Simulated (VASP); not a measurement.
**A slab model of Mo(110)**

Aim: model Mo(110) by a slab and find how far its highest filled level lies below the vacuum.

Calculated with VASP 6.6.1; LDA; plane waves and PAW (Mo).

## (1) Set-up

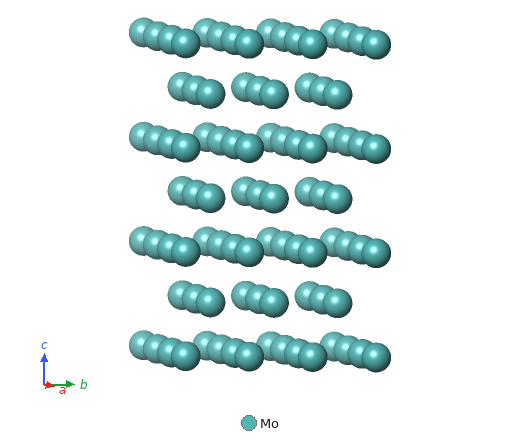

The cell as given, from the side, with the c axis up (molybdenum teal). 3×3×1 cells are drawn. Some periodic images of atoms are drawn too.

The cell holds 7 atoms: 7 Mo. Cell: a = 2.728 Å, b = 2.728 Å, c = 31.364 Å, α = 90.0°, β = 90.0°, γ = 70.5°. Vacuum lies along c.

## (2) Potential and states of the slab

A static run writes the electrostatic potential without exchange and correlation (LVHAR), which is flat in the vacuum and gives the level to count from. The dipole correction cancels the field that unlike faces would set up across the vacuum.

Contents of INCAR:

```
SYSTEM = Mo
PREC = Normal
ENCUT = 300
EDIFF = 1E-06
NELM = 120
ISMEAR = -1
SIGMA = 0.1
LREAL = .FALSE.
ALGO = Fast
GGA = CA
NBANDS = 39
LASPH = .TRUE.
LORBIT = 11
LWAVE = .FALSE.
LCHARG = .TRUE.
IDIPOL = 3
LDIPOL = .TRUE.
DIPOL = 0.5 0.5 0.5
LVHAR = .TRUE.
LVACPOTAV = .TRUE.
LELF = .TRUE.
NEDOS = 1500
```

Contents of POSCAR:

```
Mo
1.0
    2.2273863607     -1.5750000000      0.0000000000
    2.2273863607      1.5750000000      0.0000000000
    0.0000000000      0.0000000000     31.3643181644
Mo
7
Direct
    0.0000000000      0.0000000000      0.2869502838
    0.5000000000      0.5000000000      0.3579668559
    0.0000000000      0.0000000000      0.4289834279
    0.5000000000      0.5000000000      0.5000000000
    0.0000000000      0.0000000000      0.5710165721
    0.5000000000      0.5000000000      0.6420331441
    0.0000000000      0.0000000000      0.7130497162
```

Contents of KPOINTS:

```
Automatic mesh
0
Gamma
16 16 1
0 0 0
```

Contents of KPOINTS_OPT:

```
Line mode
14
Line-mode
Reciprocal
  0.00000000   0.00000000   0.00000000 GAMMA
  0.37500000  -0.37500000   0.00000000 X

  0.37500000  -0.37500000   0.00000000 X
  0.62500000   0.37500000   0.00000000 A1

  0.62500000   0.37500000   0.00000000 A1
  0.50000000   0.50000000   0.00000000 Y

  0.50000000   0.50000000   0.00000000 Y
  0.00000000   0.00000000   0.00000000 GAMMA
```

The projector-augmented-wave data sets are Mo (LDA family, release 64).

Started as:

```
$ mpirun -np 2 vasp_std
```

The program printed:

```text
[banner, memory and clock lines left out]
running    2 mpi-ranks, on    1 nodes
 distrk:  each k-point on    2 cores,    1 groups
 distr:  one band on    1 cores,    2 groups

 POSCAR found type information on POSCAR Mo
 POSCAR found :  1 types and       7 ions
 LDA part: xc-table for (Slater(with rela. corr.)+CA(PZ))
 , standard interpolation
|                                                                             |
|           W    W    AA    RRRRR   N    N  II  N    N   GGGG   !!!           |
|           W    W   A  A   R    R  NN   N  II  NN   N  G    G  !!!           |
|           W    W  A    A  R    R  N N  N  II  N N  N  G       !!!           |
|           W WW W  AAAAAA  RRRRR   N  N N  II  N  N N  G  GGG   !            |
|           WW  WW  A    A  R   R   N   NN  II  N   NN  G    G                |
|           W    W  A    A  R    R  N    N  II  N    N   GGGG   !!!           |
|                                                                             |
|     The number of bands has been changed from the values supplied in        |
|     The orbitals not found in the WAVECAR file will be initialized with     |
|     random numbers, which is usually adequate. For correlated               |
|     calculations, however, you should redo the groundstate calculation.     |
|     I found NBANDS = 39. Now, NBANDS = 40.                                  |
|                                                                             |

 POSCAR, INCAR and KPOINTS ok, starting setup
 FFT: planning ... GRIDC
 FFT: planning ... GRID_SOFT
 FFT: planning ... GRID
 WAVECAR not read
 entering main loop
       N       E                     dE             d eps       ncg     rms          rms(c)
DAV:   1     0.105494641037E+03    0.10549E+03   -0.12411E+04  5888   0.556E+02
DAV:   2    -0.776143426986E+02   -0.18311E+03   -0.16537E+03  7560   0.156E+02
DAV:   3    -0.882473775969E+02   -0.10633E+02   -0.98505E+01  7568   0.342E+01
DAV:   4    -0.885601374738E+02   -0.31276E+00   -0.30853E+00  6984   0.615E+00
DAV:   5    -0.885688859820E+02   -0.87485E-02   -0.87270E-02  7920   0.927E-01    0.369E+01
RMM:   6    -0.981673823255E+02   -0.95985E+01   -0.14679E+01  6845   0.112E+01    0.241E+01
RMM:   7    -0.194435436475E+03   -0.96268E+02   -0.49363E+01  9248   0.159E+01    0.536E+01
RMM:   8    -0.113423525648E+03    0.81012E+02   -0.26458E+01  7554   0.129E+01    0.262E+01
RMM:   9    -0.851879369951E+02    0.28236E+02   -0.12166E+01  6663   0.976E+00    0.968E+00
RMM:  10    -0.829491545331E+02    0.22388E+01   -0.19508E+00  6290   0.455E+00    0.564E+00
RMM:  11    -0.829082028270E+02    0.40952E-01   -0.37376E-01  7200   0.172E+00    0.530E+00
RMM:  12    -0.828469635317E+02    0.61239E-01   -0.75211E-02  7393   0.782E-01    0.492E+00
RMM:  13    -0.826429081741E+02    0.20406E+00   -0.11857E-01  6646   0.111E+00    0.362E+00
RMM:  14    -0.825113954470E+02    0.13151E+00   -0.96592E-02  6339   0.102E+00    0.253E+00
RMM:  15    -0.824170513249E+02    0.94344E-01   -0.13680E-01  6793   0.118E+00    0.109E+00
RMM:  16    -0.824041792012E+02    0.12872E-01   -0.48305E-02  6553   0.692E-01    0.284E-01
RMM:  17    -0.824050044916E+02   -0.82529E-03   -0.70846E-03  7694   0.254E-01    0.234E-01
RMM:  18    -0.824050941297E+02   -0.89638E-04   -0.13207E-03  7436   0.106E-01    0.212E-01
RMM:  19    -0.824046583121E+02    0.43582E-03   -0.23445E-03  6616   0.174E-01    0.111E-01
RMM:  20    -0.824046661875E+02   -0.78755E-05   -0.17568E-04  7065   0.541E-02    0.768E-02
RMM:  21    -0.824046952219E+02   -0.29034E-04   -0.42784E-05  7137   0.221E-02    0.415E-02
RMM:  22    -0.824048332272E+02   -0.13801E-03   -0.45433E-05  7261   0.164E-02    0.151E-02
RMM:  23    -0.824048537436E+02   -0.20516E-04   -0.79239E-06  6887   0.717E-03    0.153E-02
RMM:  24    -0.824048896306E+02   -0.35887E-04   -0.80350E-06  5644   0.474E-03    0.101E-02
RMM:  25    -0.824048944420E+02   -0.48113E-05   -0.23325E-06  4841   0.480E-03    0.368E-03
RMM:  26    -0.824048957489E+02   -0.13070E-05   -0.46296E-07  3596   0.235E-03    0.192E-03
RMM:  27    -0.824048971493E+02   -0.14004E-05   -0.27498E-07  3528   0.124E-03    0.637E-04
RMM:  28    -0.824048989460E+02   -0.17966E-05   -0.95068E-08  2373   0.837E-04    0.984E-04
RMM:  29    -0.824048999289E+02   -0.98296E-06   -0.36155E-08  1603   0.729E-04
|                                                                             |
|           W    W    AA    RRRRR   N    N  II  N    N   GGGG   !!!           |
|           W    W   A  A   R    R  NN   N  II  NN   N  G    G  !!!           |
|           W    W  A    A  R    R  N N  N  II  N N  N  G       !!!           |
|           W WW W  AAAAAA  RRRRR   N  N N  II  N  N N  G  GGG   !            |
|           WW  WW  A    A  R   R   N   NN  II  N   NN  G    G                |
|           W    W  A    A  R    R  N    N  II  N    N   GGGG   !!!           |
|                                                                             |
|     Did not find any points to average over, which means that no vacuum     |
|     field-free region was found. Please increase the size of  your cell     |
|     in the dimension of the dipole correction to obtain accurate            |
|     workfunction values.                                                    |
|                                                                             |

   1 F= -.82404900E+02 E0= -.82315187E+02  d E =-.179426E+00
 Start KPOINTS_OPT (optional k-point list driver)
k-point batch [1-56\56]
       N       E                     dE             ncg
DAV:   1     0.665870225242E+04   -0.53740E+05     4552
DAV:   2    -0.338719467869E+04   -0.10046E+05     5840
DAV:   3    -0.397625334480E+04   -0.58906E+03     5856
DAV:   4    -0.399198735956E+04   -0.15734E+02     5552
DAV:   5    -0.399241973911E+04   -0.43238E+00     5952
DAV:   6    -0.399242940692E+04   -0.96678E-02     5856
DAV:   7    -0.399242963442E+04   -0.22750E-03     5808
DAV:   8    -0.399242964133E+04   -0.69046E-05     4368
DAV:   9    -0.399242964172E+04   -0.39387E-06     3616
```

Run time: 83 s. Hardware: 2 MPI ranks of Intel Xeon 6975P-C (Granite Rapids), shared host; peak memory 0.56 GiB; 2.8 min of CPU time.

The logs omit lines about the potential files and the build; timing stands in the text.

OUTCAR, selected parts (step 2):

```text
ion  position               nearest neighbor table
   1  0.000  0.000  0.287-   2 2.73   2 2.73   2 3.15   2 3.15
   2  0.500  0.500  0.358-   3 2.73   3 2.73   1 2.73   1 2.73   3 3.15   3 3.15   1 3.15   1 3.15

  LATTYP: Found a base centered orthorhombic cell.
 ALAT       =     3.1500000000
 B/A-ratio  =     1.4142135623
 C/A-ratio  =     9.9569264014

 Subroutine GETGRP returns: Found  8 space group operations
 (whereof  8 operations were pure point group operations)

The static configuration has the point symmetry D_2h.

 Found     73 irreducible k-points:

   k-points           NKPTS =     73   k-points in BZ     NKDIM =     73   number of bands    NBANDS=     40

   dimension x,y,z NGX =    12 NGY =   12 NGZ =  140
   dimension x,y,z NGXF=    24 NGYF=   24 NGZF=  280

   ENCUT  =  300.0 eV  22.05 Ry    4.70 a.u.   3.85  3.85 44.29*2*pi/ulx,y,z

   NELECT =      42.0000    total number of electrons

 k-points in reciprocal lattice and weights: Automatic mesh
   0.00000000  0.00000000  0.00000000       0.004
   0.06250000  0.00000000  0.00000000       0.016
   0.12500000  0.00000000  0.00000000       0.016
   0.18750000  0.00000000  0.00000000       0.016
   0.25000000  0.00000000  0.00000000       0.016
   0.31250000  0.00000000  0.00000000       0.016
   0.37500000  0.00000000  0.00000000       0.016
   0.43750000  0.00000000  0.00000000       0.016
   0.50000000  0.00000000  0.00000000       0.008
[...]
-0.43750000  0.43750000  0.00000000       0.008
   0.50000000  0.50000000  0.00000000       0.004

 dipolmoment           0.000000      0.000000     -0.000000 electrons x Angstroem

 average (electrostatic) potential at core
       1 -42.6816       2 -42.8645       3 -42.7952       4 -42.8097       5 -42.7952
       6 -42.8645       7 -42.6816

 E-fermi :   0.9339

 k-point     1 :       0.0000    0.0000    0.0000
  band No.  band energies     occupation
    ...
     18      -0.4622      2.00000
     19      -0.2801      1.99999
     20      -0.1191      1.99995
     21       0.2575      1.99769
     22       0.7695      1.67603
     23       1.1208      0.26711
     24       1.6358      0.00179
     25       2.0082      0.00004
     26       2.0529      0.00003
     27       2.1902      0.00001
    ...

 k-point     2 :       0.0625    0.0000    0.0000
  band No.  band energies     occupation
    ...
     18      -0.3962      2.00000
     19      -0.2853      1.99999
     20      -0.1679      1.99997
     21       0.4051      1.98994
     22       0.5380      1.96252
     23       1.2826      0.05935
     24       1.3222      0.04035
     25       1.7878      0.00039
     26       1.9034      0.00012
     27       1.9652      0.00007
    ...

 k-point     3 :       0.1250    0.0000    0.0000
  band No.  band energies     occupation
    ...
     20      -0.0372      1.99988
     21       0.2248      1.99834
     22       0.5768      1.94527
     23       0.9132      1.10295
     24       0.9853      0.74850
     25       1.6760      0.00120
     26       1.7703      0.00047
     27       1.8253      0.00027
     28       2.0203      0.00004
     29       2.0758      0.00002
    ...

  Total      -13.4238310    -12.6376571    -10.1460701      0.0000000      0.0000000      0.0000000
  in kB      -97.7338704    -92.0100336    -73.8697248      0.0000000      0.0000000      0.0000000
  external PRESSURE =     -87.8712096 kB  Pullay stress =       0.0000000 kB

  energy-cutoff  :      300.00
  volume of cell :      220.06
      direct lattice vectors                 reciprocal lattice vectors
     2.227386361 -1.575000000  0.000000000     0.224478343 -0.317460317  0.000000000
     2.227386361  1.575000000  0.000000000     0.224478343  0.317460317  0.000000000
     0.000000000  0.000000000 31.364318164     0.000000000  0.000000000  0.031883365

 POSITION                                       TOTAL-FORCE (eV/Angst)
 -----------------------------------------------------------------------------------
      0.00000      0.00000      9.00000        -0.000000      0.000000      1.158975
      2.22739      0.00000     11.22739         0.000000      0.000000     -0.628626
      0.00000      0.00000     13.45477         0.000000      0.000000     -0.015678
      2.22739      0.00000     15.68216         0.000000      0.000000      0.000000
      0.00000      0.00000     17.90955         0.000000      0.000000      0.015678
      2.22739      0.00000     20.13693         0.000000      0.000000      0.628626
      0.00000      0.00000     22.36432        -0.000000      0.000000     -1.158975
 -----------------------------------------------------------------------------------
    total drift:                                0.000000      0.000000     -0.000000

  FREE ENERGIE OF THE ION-ELECTRON SYSTEM (eV)
  ---------------------------------------------------
  free  energy   TOTEN  =       -82.4048999289 eV

  energy  without entropy=      -82.2254739913  energy(sigma->0) =      -82.31518696

 vacuum level on the upper side and lower side of the slab         5.915         5.915

 total charge
# of ion       s       p       d       tot
------------------------------------------
    1        0.501   0.392   4.272   5.165
    2        0.521   0.549   4.337   5.407
    3        0.522   0.555   4.341   5.418
    4        0.524   0.561   4.330   5.414
    5        0.522   0.555   4.341   5.418
    6        0.521   0.549   4.337   5.407
    7        0.501   0.392   4.272   5.165
--------------------------------------------------
tot          3.612   3.554  30.229  37.394

[... 3 further parts left out ...]
```

The data set Mo keeps the semicore shell frozen, which is cheaper and a little less accurate.

Numbers from this step:

| Item | Value |
| --- | --- |
| electronic steps | 29 |
| electrons | 42 |
| free energy (TOTEN) | -82.4049 eV |
| energy at zero smearing | -82.3152 eV |
| Fermi energy | 0.9339 eV |
| metallic | yes |
| DOS at the Fermi level | 5.354 states/eV/cell |
| dipole moment | 0, 0, 0 e·Å |
| vacuum levels | 5.915, 5.915 eV |
| work functions of the upper and lower face | 4.981, 4.981 eV |

The electronic bands at the labelled points (eV, zero at the Fermi level; # counts the bands kept):

```
point    #17    #18    #19    #20    #21    #22   #23   #24
    Γ  -1.42  -1.40  -1.21  -1.05  -0.68  -0.16  0.19  0.70
    X  -1.21  -1.14  -0.28   0.24   0.31   0.75  1.68  1.75
   A1  -1.21  -1.14  -0.28   0.24   0.31   0.75  1.68  1.75
    Y  -0.50   0.39   0.48   0.86   0.91   1.09  1.30  1.46
    Γ  -1.42  -1.40  -1.21  -1.05  -0.68  -0.16  0.19  0.70
```

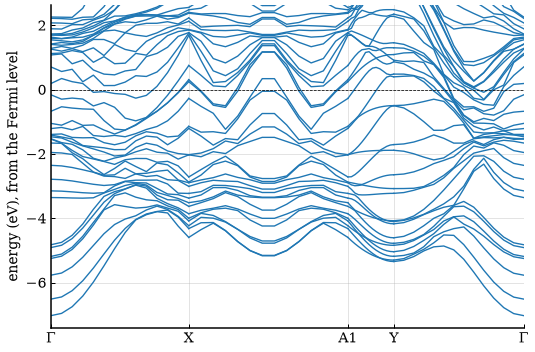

Electronic bands along the path.

The density of states has structure finer than the step of the table below, so its rows give means over 1 eV, whole bins alone (the curve runs from -8.01 to 7.91 eV). Peaks (eV: height): total -3.9: 9.44, -2.8: 11.8, -1.7: 11.2, 2.2: 13.0; Mo s -4.7: 1.53, -1.7: 0.366; Mo p -3.8: 0.689, -2.8: 0.777, -1.7: 1.25; Mo d -2.8: 9.93, -1.7: 8.55, 2.2: 12.0.

Means over bins of 0.059 eV. The density of states by energy, zero at the Fermi level; means over each step; values in states/eV/cell:

| energy (eV) | total | Mo s | Mo p | Mo d |
| --- | --- | --- | --- | --- |
| -7 | 0.135 | 0.101 | 0.00450 | 5.1e-4 |
| -6 | 0.595 | 0.387 | 0.0457 | 0.0397 |
| -5 | 4.46 | 1.14 | 0.252 | 2.46 |
| -4 | 8.58 | 1.19 | 0.598 | 5.76 |
| -3 | 9.89 | 0.212 | 0.642 | 8.29 |
| -2 | 9.26 | 0.260 | 0.879 | 7.30 |
| -1 | 6.47 | 0.241 | 0.829 | 4.53 |
| 0 | 5.91 | 0.150 | 0.582 | 4.38 |
| 1 | 9.46 | 0.125 | 0.457 | 8.07 |
| 2 | 11.9 | 0.122 | 0.312 | 10.9 |
| 3 | 6.44 | 0.182 | 0.379 | 5.45 |
| 4 | 2.98 | 0.123 | 0.293 | 2.27 |
| 5 | 1.56 | 0.0948 | 0.291 | 0.947 |
| 6 | 1.15 | 0.0733 | 0.299 | 0.570 |
| 7 | 0.667 | 0.0430 | 0.208 | 0.268 |

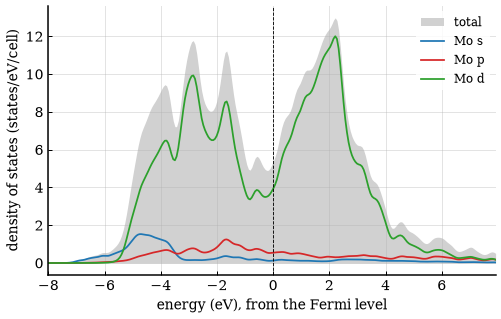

Density of states against energy.

The planar average of the electrostatic potential oscillates, so the rows of the table below give means over windows of 2.24 Å about each position, cut where the curve ends. Its maxima inside the range that stand out by 2 % of the span (Å: eV): 10.1: -1.81, 12.3: -1.96, 14.6: -1.89, 16.8: -1.89, 19.0: -1.96, 21.3: -1.81. Its minima: 9.0: -10.7, 11.2: -11.2, 13.4: -11.1, 15.7: -11.1, 17.9: -11.1, 20.2: -11.2, 22.4: -10.7.

Zero at the Fermi level. The planar average of the electrostatic potential by height; means over each step:

```
height (Å)  planar average of the electrostatic potential (eV)
      1.12                                                4.98
      3.36                                                4.98
      5.60                                                4.93
      7.84                                               -1.08
     10.08                                               -6.69
     12.32                                               -6.86
     14.56                                               -6.80
     16.80                                               -6.80
     19.04                                               -6.86
     21.28                                               -6.69
     23.52                                               -1.11
     25.76                                                4.93
     28.00                                                4.98
     30.24                                                4.98
```

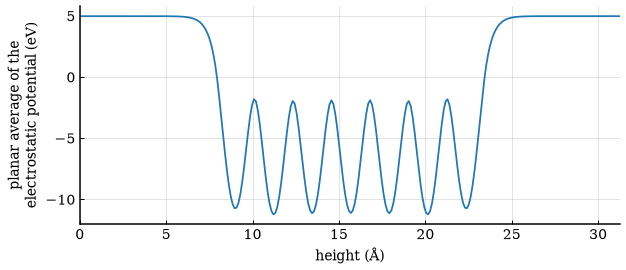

Planar average of the electrostatic potential, plotted against height.

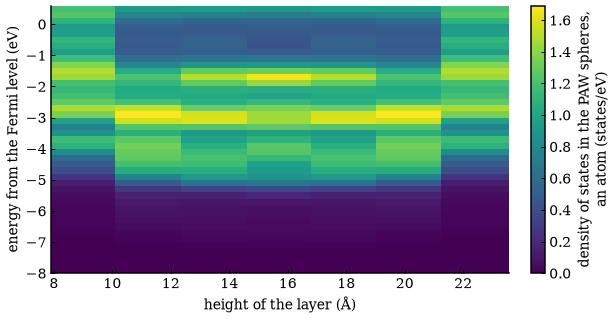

Density of states in the PAW spheres, an atom over height of the layer and energy from the Fermi level.

Force by atom:

```csv
atom,x (eV/Å),y (eV/Å),z (eV/Å),size
Mo1,0.00,0.00,1.16,1.16
Mo2,0.00,0.00,-0.63,0.63
Mo3,0.00,0.00,-0.02,0.02
Mo4,0.00,0.00,0.00,0.00
Mo5,0.00,0.00,0.02,0.02
Mo6,0.00,0.00,0.63,0.63
Mo7,0.00,0.00,-1.16,1.16
```

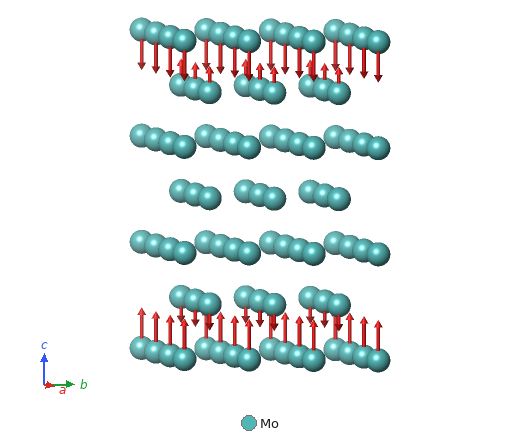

Force as arrows, the longest 1.16 eV/Å. 3×3×1 cells are drawn. Some periodic images of atoms are drawn too.

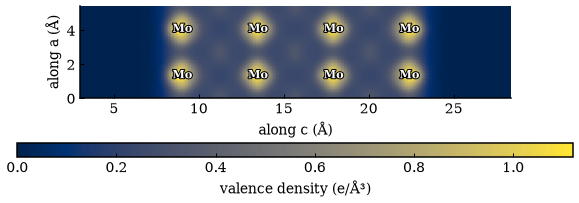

Valence density in the ca plane at fractional y = 0.000, with atoms of Mo within 0.2 Å of it. It is the smooth field of the valence electrons, not physical close to the nuclei. The map starts off the cell's origin, so that atoms lie inside it. The far vacuum is left out of the map.

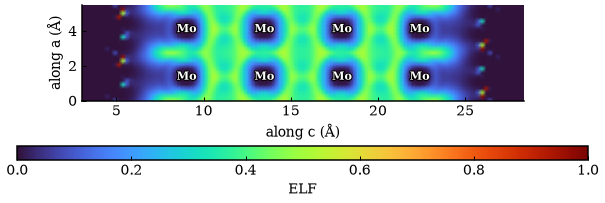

ELF in the ca plane at fractional y = 0.000, with atoms of Mo within 0.2 Å of it. It is the smooth field of the valence electrons, not physical close to the nuclei. The map starts off the cell's origin, so that atoms lie inside it. The far vacuum is left out of the map.

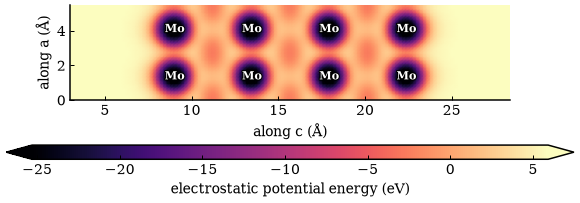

Electrostatic potential energy in the ca plane at fractional y = 0.000, with atoms of Mo within 0.2 Å of it. With pseudopotentials it is smooth inside the atoms' cores, unlike the true potential. The map starts off the cell's origin, so that atoms lie inside it. The far vacuum is left out of the map.

The map of layer states is cut here 0.5 eV above the Fermi level, so it leaves out the states above that.

The vacuum level lies 4.98 eV above the Fermi level at the upper face; both faces agree, as the slab has next to no dipole.

The program found no field-free point at its default tolerance, but its printed level agrees with the flat part of the planar average.

On this mesh the fine structure of the density of states is sampling noise, and high empty states may be cut by the number of bands.

## (3) Putting the energies together

This step: slab, LDA; plane waves and PAW (VASP 6.6.1).

No new run; the numbers come from the runs before.

## (4) Outcome

| Property | Result |
| --- | --- |
| work function of the clean slab | 4.98 eV |

What this shows: The work function is 4.98 eV at both faces. No atom was relaxed. The cell in the plane was kept as given and was not relaxed here.

[Lines on the potential files, build, host, timing and source positions are cut from VASP's logs without a mark.]

[Logs are printed without paths, hosts, clocks, repeated set-up lines and the standing remarks that a program may print on its own settings, such as how far it seeks lower states.]

[Hosts, paths, dates, database ids (printed as entryN), source tags and the programs' standing remarks are cut or masked in the printed files.]

[Runs that stopped without an error message from VASP are left out.]

[In band tables of VASP the shares of atoms and orbitals are scaled to a sum of 1 inside the atoms' spheres.]
